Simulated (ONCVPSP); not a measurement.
# An ONCV potential for silicon, from input to tests

Aim: build the potential from the settings below, then test how well it stands in for the atom: other configurations, scattering, ghost states and the plane-wave cutoff that it needs.

The numbers are computed with ONCVPSP 4.0.1.1 (patched build) (PBEsol, scalar-relativistic, spin-unpolarised reference atom).

### 1 The design

The settings as typed:

| Quantity | Value |
| --- | --- |
| element | silicon (Si, Z = 14) |
| type | optimised norm-conserving Vanderbilt (ONCV) |
| frozen core | [He] |
| valence charge | 12 |
| reference configuration | 2s2 2p6 3s2 3p2 |
| partial waves | 2s+3s: rc 1.05 bohr, ncon 3, nbas 7, qcut 14.5 1/bohr, 2 projectors; 2p+3p: rc 0.85 bohr, ncon 4, nbas 7, qcut 17.2 1/bohr, 3 projectors, debl 0.6 Ha; d scattering state at 0.2 Ha: rc 0.80 bohr, ncon 4, nbas 8, qcut 11.3 1/bohr, 3 projectors, debl 3.7 Ha |
| local potential | polynomial inside 0.75 bohr (lpopt 5, dvloc0 0 Ha) |
| core correction | polynomial model core, fcfact 0.3 |

The nodes and maxima of the atom's own shells, from an earlier all-electron run, set the scale for the radii.

All-electron outer shells of the reference configuration (PBEsol, scalar-relativistic, ld1.x):

```csv
shell,level (eV),outermost node (bohr),outermost maximum (bohr)
1s,-1782.33,–,0.07
2s,-139.13,0.15,0.45
2p,-95.42,–,0.39
3s,-10.77,0.72,1.80
3p,-4.06,0.72,2.17
```

### 2 Generation

Si.dat reads:

```
# ATOM AND REFERENCE CONFIGURATION
# atsym  z   nc   nv     iexc    psfile
  Si 14.00    1    4  -116133      upf
#
#   n    l    f
    1    0    2.00
    2    0    2.00
    2    1    6.00
    3    0    2.00
    3    1    2.00
#
# PSEUDOPOTENTIAL AND OPTIMIZATION
# lmax
    2
#
#   l,   rc,      ep,       ncon, nbas, qcut
    0    1.05    0.00    3    7   14.50
    1    0.85    0.00    4    7   17.20
    2    0.80    0.20    4    8   11.30
#
# LOCAL POTENTIAL
# lloc, lpopt,  rc(5),   dvloc0
    4    5    0.75    0.00
#
# VANDERBILT-KLEINMAN-BYLANDER PROJECTORs
# l, nproj, debl
    0    2    2.30
    1    3    0.60
    2    3    3.70
#
# MODEL CORE CHARGE
# icmod, fcfact, rcfact
    1    0.30    0.00
#
# LOG DERIVATIVE ANALYSIS
# epsh1, epsh2, depsh
   -7.00    5.00    0.04
#
# OUTPUT GRID
# rlmax, drl
    6.00    0.01
#
# TEST CONFIGURATIONS
# ncnf
    4
# nvcnf
#   n    l    f
    4
    2    0    2.00
    2    1    6.00
    3    0    2.00
    3    1    1.00
#
    4
    2    0    2.00
    2    1    6.00
    3    0    2.00
    3    1    0.00
#
    4
    2    0    2.00
    2    1    6.00
    3    0    1.00
    3    1    0.00
#
    4
    2    0    2.00
    2    1    5.00
    3    0    2.00
    3    1    2.00
#
```

Started as:

```sh
$ oncvpsp.x < Si.dat > Si.out
```

The output, Si.out (without the consistency checks and plot data):

```text
ONCVPSP  (Optimized Norm-Conservinng Vanderbilt PSeudopotential)
scalar-relativistic version 4.0.1.1, modified

#   n    l    f        energy (Ha)
    1    0    2.00    -6.5499530E+01
    2    0    2.00    -5.1128559E+00
    2    1    6.00    -3.5067963E+00
    3    0    2.00    -3.9574212E-01
    3    1    2.00    -1.4909905E-01

Reference configufation results
  iterations    28
  all-electron total energy (Ha)   -2.89298588D+02

Begin loop to  construct optimized pseudo wave functions
and semi-local pseudopoentials for all angular momenta

Calculating optimized projector #   1

 for l=   0

    Fraction of norm inside rc  0.955076
    Optimizing pswf for qcut=  14.52 a_B^-1,  ecut= 105.34 Ha
    Residual kinetic energy error=  9.29D-09 Ha

    Energy error per electron        Cutoff
         Ha          eV             Ha
         0.01000     0.27211       23.16
         0.00100     0.02721       30.47
         0.00010     0.00272       60.41
         0.00001     0.00027       76.00

Calculating optimized projector #   2

 for l=   0

    Fraction of norm inside rc  0.055658
    Optimizing pswf for qcut=  14.52 a_B^-1,  ecut= 105.34 Ha
    Residual kinetic energy error=  2.36D-09 Ha

    Energy error per electron        Cutoff
         Ha          eV             Ha
         0.01000     0.27211       17.23
         0.00100     0.02721       24.31
         0.00010     0.00272       45.00
         0.00001     0.00027       62.21

   Wellstate for l =  1  n =  4
     eigenvalue =   0.4509
     asymptotic potential =   0.9509
     half-point radius =  5.7583

Calculating optimized projector #   1

 for l=   1

    Fraction of norm inside rc  0.874716
    Optimizing pswf for qcut=  17.21 a_B^-1,  ecut= 148.05 Ha
    Residual kinetic energy error=  1.96D-06 Ha

    Energy error per electron        Cutoff
         Ha          eV             Ha
         0.01000     0.27211       93.45
         0.00100     0.02721      112.43
         0.00010     0.00272      127.43
         0.00001     0.00027      139.01

Calculating optimized projector #   2

 for l=   1

    Fraction of norm inside rc  0.023292
    Optimizing pswf for qcut=  17.21 a_B^-1,  ecut= 148.05 Ha
    Residual kinetic energy error=  6.75D-07 Ha

    Energy error per electron        Cutoff
         Ha          eV             Ha
         0.01000     0.27211       68.08
         0.00100     0.02721       94.39
         0.00010     0.00272      115.27
         0.00001     0.00027      132.05

Calculating optimized projector #   3

 for l=   1

    Fraction of norm inside rc  0.017306
    Optimizing pswf for qcut=  17.21 a_B^-1,  ecut= 148.05 Ha
    Residual kinetic energy error=  6.47D-07 Ha

    Energy error per electron        Cutoff
         Ha          eV             Ha
         0.01000     0.27211       65.98
         0.00100     0.02721       93.08
         0.00010     0.00272      114.73
         0.00001     0.00027      132.12

   Wellstate for l =  2  n =  3
     eigenvalue =   0.2000
     asymptotic potential =   0.7000
     half-point radius =  6.5973

   Wellstate for l =  2  n =  4
     eigenvalue =   3.9000
     asymptotic potential =   4.4000
     half-point radius =  1.9418

   Wellstate for l =  2  n =  5
     eigenvalue =   7.6000
     asymptotic potential =   8.1000
     half-point radius =  1.9772

Calculating optimized projector #   1

 for l=   2

    Fraction of norm inside rc  0.004206
    Optimizing pswf for qcut=  11.27 a_B^-1,  ecut=  63.55 Ha
    Residual kinetic energy error=  1.69D-05 Ha

    Energy error per electron        Cutoff
         Ha          eV             Ha
         0.01000     0.27211        8.76
         0.00100     0.02721       25.91
         0.00010     0.00272       47.49
         0.00001     0.00027       70.20

Calculating optimized projector #   2

 for l=   2

    Fraction of norm inside rc  0.090639
    Optimizing pswf for qcut=  11.27 a_B^-1,  ecut=  63.55 Ha
    Residual kinetic energy error=  9.29D-04 Ha

    Energy error per electron        Cutoff
         Ha          eV             Ha
         0.01000     0.27211       42.49
         0.00100     0.02721       62.72
         0.00010     0.00272      113.74
         0.00001     0.00027      296.99

Calculating optimized projector #   3

 for l=   2

    Fraction of norm inside rc  0.077641
    Optimizing pswf for qcut=  11.27 a_B^-1,  ecut=  63.55 Ha
    Residual kinetic energy error=  2.50D-03 Ha

    Energy error per electron        Cutoff
         Ha          eV             Ha
         0.01000     0.27211       50.58
         0.00100     0.02721       71.26
         0.00010     0.00272      121.28
         0.00001     0.00027      301.17

Construct Vanderbilt / Kleinmman-Bylander projectors

B matrix Hermiticity error, ll=   0
   1   2    4.9180E-04

  Orthonormal projector coefficients  7.5595E+00  8.0456E-01

B matrix Hermiticity error, ll=   1
   1   2    2.6009E-04
   1   3   -2.6749E-04
   2   3    9.4713E-06

  Orthonormal projector coefficients -4.9532E+01 -1.6496E+01 -4.0436E+00

B matrix Hermiticity error, ll=   2
   1   2    2.7913E-05
   1   3   -6.4426E-05
   2   3    1.8856E-04

  Orthonormal projector coefficients -3.0079E+02 -7.7584E+00 -2.5410E+00

Model core correction analysis
  based on d2Exc/dn_idn_j

d2excae - all-electron derivatives

   -8.218820D-02   -7.471549D-02   -3.309272D-03   -1.727136D-03
   -7.480409D-02   -8.152578D-02   -3.331459D-03   -2.351226D-03
   -4.143255D-03   -4.092284D-03   -2.626333D-04   -1.320801D-04
   -2.115493D-03   -2.706528D-03   -1.413918D-04   -1.009886D-04

d2excps - pseudofunction derivatives with no core correction

   -8.384271D-02   -7.971958D-02   -3.716478D-03   -2.146234D-03
   -7.980770D-02   -8.286504D-02   -3.555648D-03   -2.380768D-03
   -4.550795D-03   -4.316367D-03   -3.063776D-04   -1.565851D-04
   -2.534605D-03   -2.736018D-03   -1.658977D-04   -1.028684D-04

rms 2nd derivative error    1.860722E-03

Polynomial model core charge

d2excps - pseudofunction derivatives with core correction

   -7.661834D-02   -7.766036D-02   -3.086588D-03   -2.031861D-03
   -7.774750D-02   -8.180523D-02   -3.374337D-03   -2.317415D-03
   -3.920445D-03   -4.135041D-03   -2.516832D-04   -1.467745D-04
   -2.420167D-03   -2.672662D-03   -1.560869D-04   -9.934356D-05

rms 2nd derivative error    1.745150E-03

Pseudoatom total energy -100.969908

Diagnostic tests using Vanderbilt-Kleinman-Bylander pseudopotentials
  1 or more projectors used as specified by nproj input data

   l    rcore       rmatch      e in        delta e   norm test  slope test

   0   1.0504341   1.0823275  -5.1128559   0.0000315   1.0001118   1.0000945
   0   1.0504341   1.0823275  -0.3957421   0.0000143   1.0000672   1.0000390

   1   0.8519998   0.8778683  -3.5067963  -0.0000323   1.0001692   1.0001990
   1   0.8519998   0.8778683  -0.1490990   0.0000124   1.0000990   1.0001064
   1   0.8519998   0.8778683   0.4509010   0.0000031   1.0003825   1.0003825

   2   0.8025270   0.8268935   0.2000000   0.0000718   1.0001451   1.0001451
   2   0.8025270   0.8268935   3.9000000   0.0001265   1.0002533   1.0002533
run_diag: lschvkbbe ERROR   3   3   2  60  7.59999999E+00  7.50788711E+00
   2   0.8025270   0.8268935   7.6000000  -0.0921129   0.9983180   1.0370132

 Testing for bound ghosts
   n   l    E NL Schr. Eq   E Basis Diag.   E Cutoff

   1   0       -5.112824       -5.112820    172.08
   2   0       -0.395728       -0.209816    172.08

   2   1       -3.506829       -3.506388    417.48
   3   1       -0.149087        0.545930    417.48

 Testing for highly-localized positive-energy ghosts
       l    <radius>/rc     E Basis Diag.   E Cutoff

       2        0.396447        7.770119    683.12  WARNING - GHOST(+)

Test configuration 0

   n   l     f        eae           eps        diff
   1   0  2.0000  -65.49952994
   2   0  2.0000   -5.11285586   -5.11282436    3.15D-05
   2   1  6.0000   -3.50679635   -3.50682867   -3.23D-05
   3   0  2.0000   -0.39574212   -0.39572786    1.43D-05
   3   1  2.0000   -0.14909905   -0.14908661    1.24D-05

    Total energies and differences
      AE_ref= -2.89298588D+02  AE_tst= -2.89298588D+02  dif=  0.00D+00
      PS_ref= -1.00969908D+02  PS_tst= -1.00969908D+02  dif=  2.84D-14
      PSP excitation error= -2.84D-14

Test configuration 1

   n   l     f        eae           eps        diff
   1   0  2.0000  -65.85509005
   2   0  2.0000   -5.46168358   -5.46158486    9.87D-05
   2   1  6.0000   -3.85617563   -3.85560288    5.73D-04
   3   0  2.0000   -0.69776342   -0.69774425    1.92D-05
   3   1  1.0000   -0.42727566   -0.42722930    4.64D-05

    Total energies and differences
      AE_ref= -2.89298588D+02  AE_tst= -2.89015148D+02  dif=  2.83D-01
      PS_ref= -1.00969908D+02  PS_tst= -1.00686479D+02  dif=  2.83D-01
      PSP excitation error=  1.21D-05

Test configuration 2

   n   l     f        eae           eps        diff
   1   0  2.0000  -66.30401442
   2   0  2.0000   -5.89530211   -5.89521353    8.86D-05
   2   1  6.0000   -4.29091652   -4.28921766    1.70D-03
   3   0  2.0000   -1.04697095   -1.04693133    3.96D-05

    Total energies and differences
      AE_ref= -2.89298588D+02  AE_tst= -2.88428498D+02  dif=  8.70D-01
      PS_ref= -1.00969908D+02  PS_tst= -1.00099892D+02  dif=  8.70D-01
      PSP excitation error=  7.55D-05

Test configuration 3

   n   l     f        eae           eps        diff
   1   0  2.0000  -66.88270714
   2   0  2.0000   -6.44913824   -6.45076250   -1.62D-03
   2   1  6.0000   -4.84567748   -4.84443926    1.24D-03
   3   0  1.0000   -1.44638062   -1.44648812   -1.07D-04

    Total energies and differences
      AE_ref= -2.89298588D+02  AE_tst= -2.87182718D+02  dif=  2.12D+00
      PS_ref= -1.00969908D+02  PS_tst= -9.88540494D+01  dif=  2.12D+00
      PSP excitation error=  1.22D-05

Test configuration 4

   n   l     f        eae           eps        diff
   1   0  2.0000  -66.95124269
   2   0  2.0000   -6.16358405   -6.16966692   -6.08D-03
   2   1  5.0000   -4.59874780   -4.57530899    2.34D-02
   3   0  2.0000   -0.81705038   -0.81786867   -8.18D-04
   3   1  2.0000   -0.51518425   -0.51416928    1.01D-03

    Total energies and differences
      AE_ref= -2.89298588D+02  AE_tst= -2.85260146D+02  dif=  4.04D+00
      PS_ref= -1.00969908D+02  PS_tst= -9.69415704D+01  dif=  4.03D+00
      PSP excitation error=  1.01D-02
```

Wall time 4.3 s (1 thread of Intel Xeon 6975P-C, shared host).

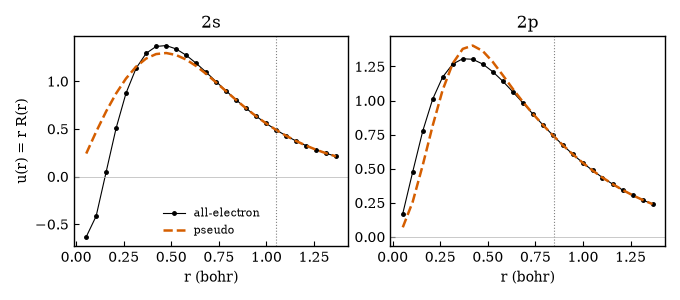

All-electron and pseudo partial waves (2s, 2p), with the matching radii dotted. The curves join 26 sampled radii.

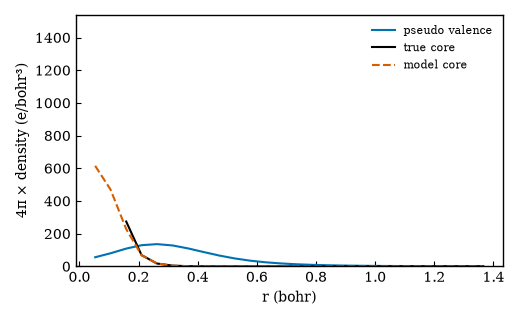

Valence density, true core and model core. The true core is left out near the nucleus, where the program caps it.

### 3 The configuration tests of the same run

Excitation and ionisation energies from 2s2 2p6 3s2 3p2, with the error of the potential.

| valence configuration | charge | ΔE all-electron (eV) | error AE − PS (meV) |
| --- | --- | --- | --- |
| 2s2 2p6 3s2 3p1 | +1 | 7.713 | +0.3 |
| 2s2 2p6 3s2 3p0 | +2 | 23.676 | +2.1 |
| 2s2 2p6 3s1 3p0 | +3 | 57.576 | +0.3 |
| 2s2 2p5 3s2 3p2 | +1 | 109.891 | +275 |

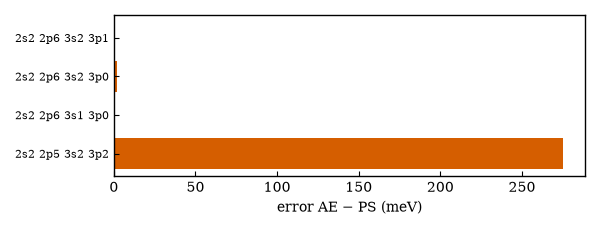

Error of the potential in each test configuration.

### 4 Does it scatter like the atom?

Taken from the files of the generation run. The phase is arctan(r·R′/R) of the radial function R, unwrapped, with energies in Ha. A pole is an energy at which the radial function vanishes at the test radius. The pseudo phase is shifted by a multiple of π to meet the all-electron one at the reference energy. Levels narrower than the energy grid can be missing from the poles. The last column is the largest difference on the grid between −0.5 and +0.5 Ha.

```tsv
channel	radius (bohr)	reference (Ha)	poles AE	poles PS	window around the reference with phases within 0.05 rad (Ha)	largest difference near zero (rad)
s	1.06	-0.40	-4.44	-4.44	the whole range	0.000
p	0.86	-0.15	-1.92	-1.92	the whole range	0.000
d	0.81	0.20	none	none	the whole range	0.000
```

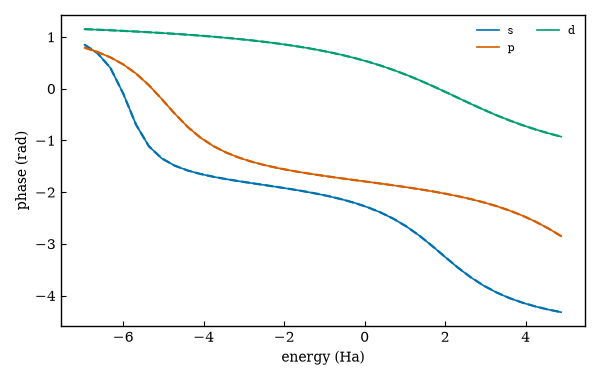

Phases by channel: all-electron solid, pseudo dashed.

### 5 Plane-wave cutoff and ghosts

From the same output: the cutoffs (Ha) at which the residual kinetic energy of the hardest occupied pseudo-wave falls to 1 and 0.1 mHa per electron are 112 Ha and 127 Ha.

The program's own ghost test: no bound ghost flagged; GHOST(+) flagged for d at 211.4 eV.

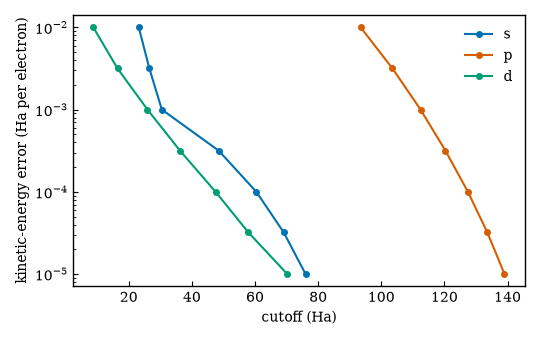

Convergence profile of the first projector's wave in each channel.

### 6 Outcome

| quantity | value |
| --- | --- |
| cutoffs for 1 and 0.1 mHa per electron, occupied waves | 112 Ha and 127 Ha |
| bound ghosts | none found |
| GHOST(+) flags | d at 211 eV |
| largest test error (AE − PS) | +275 meV, for 2s2 2p5 3s2 3p2 |
| largest phase difference near zero energy, channels read | 0.000 rad |
| rms error of d²Exc/dn², without and with the model core | 1.86 and 1.75 mHa |

In words: By total energies transferability is fair for so large an energy: the largest error is 275 meV on 109.9 eV, for 2s2 2p5 3s2 3p2. That test lies far up in energy; among those under 40 eV, nearer to bonding, the largest error is 2.1 meV. The potential is very hard: the looser tolerance needs 112 Ha. At the looser tolerance the 2p wave is the slowest; 3p needs 94 Ha. No bound ghost shows below the valence levels. Near zero energy the phases of the channels with partial waves agree within 0.001 rad. The program also flags highly localised states, GHOST(+) (d). All of this concerns the isolated atom, not yet a solid.
